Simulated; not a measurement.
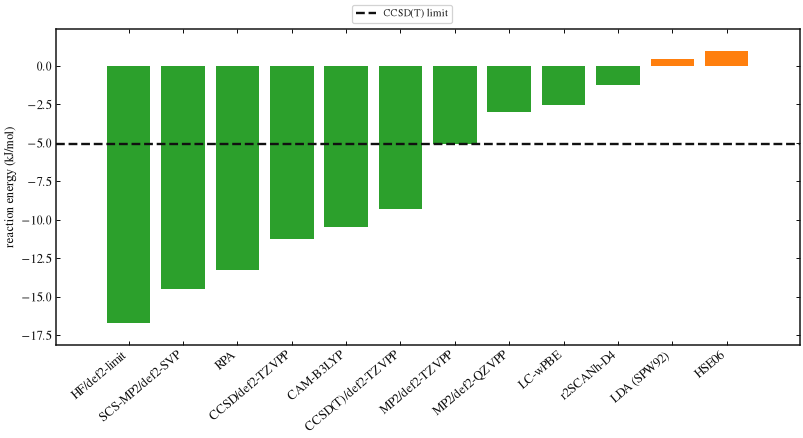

Electronic reaction energy of Si₂H₅SF (F[SiH2]S[SiH3]) + SiNH₃F₂ (N[SiH](F)F) → Si₂NH₄F₃ (F[SiH2]N[SiH](F)F) + SiH₄S ([SiH3]S) (SMILES in brackets) at several levels (functionals in def2-TZVPP unless a basis is named), isolated molecules at PBE0-D4 triple-zeta geometries, minima by their frequencies, no zero-point or thermal terms. The line is frozen-core CCSD(T) at the basis limit (MP2 extrapolated from triple and quadruple zeta, plus CCSD(T) less MP2 in a smaller set). RPA holds a correlation term that converges slowly with the basis, so part of the distance to the limit is basis error. No dispersion term is added to CAM-B3LYP, LC-wPBE and HSE06. The distance of SCS-MP2/def2-SVP, CCSD/def2-TZVPP, CCSD(T)/def2-TZVPP, MP2/def2-TZVPP and MP2/def2-QZVPP to the limit includes basis error. The limit lies 4.2 kJ/mol from CCSD(T)/def2-TZVPP, so the line itself is uncertain by a part of that.

### What do zero-point energy and temperature add?

Zero-point change −5.2 kJ/mol; at 298.15 K and 1 bar the CCSD(T) limit plus thermal terms gives an enthalpy of reaction of −11.0 and a free energy of −8.8 kJ/mol (harmonic PBE0-D4 modes, ideal gas).

### Give the values.

| level | kJ/mol | less CCSD(T) limit |
| --- | --- | --- |
| HF/def2-limit | −16.7 | −11.6 |
| SCS-MP2/def2-SVP | −14.5 | −9.4 |
| RPA | −13.3 | −8.2 |
| CCSD/def2-TZVPP | −11.3 | −6.2 |
| CAM-B3LYP | −10.5 | −5.4 |
| CCSD(T)/def2-TZVPP | −9.3 | −4.2 |
| MP2/def2-TZVPP | −5.1 | 0.0 |
| MP2/def2-QZVPP | −3.0 | 2.1 |
| LC-wPBE | −2.6 | 2.5 |
| r2SCANh-D4 | −1.3 | 3.8 |
| LDA (SPW92) | 0.5 | 5.5 |
| HSE06 | 1.0 | 6.1 |
| CCSD(T) limit | −5.1 | 0.0 |

Known limits of this run: one conformer of each flexible molecule.
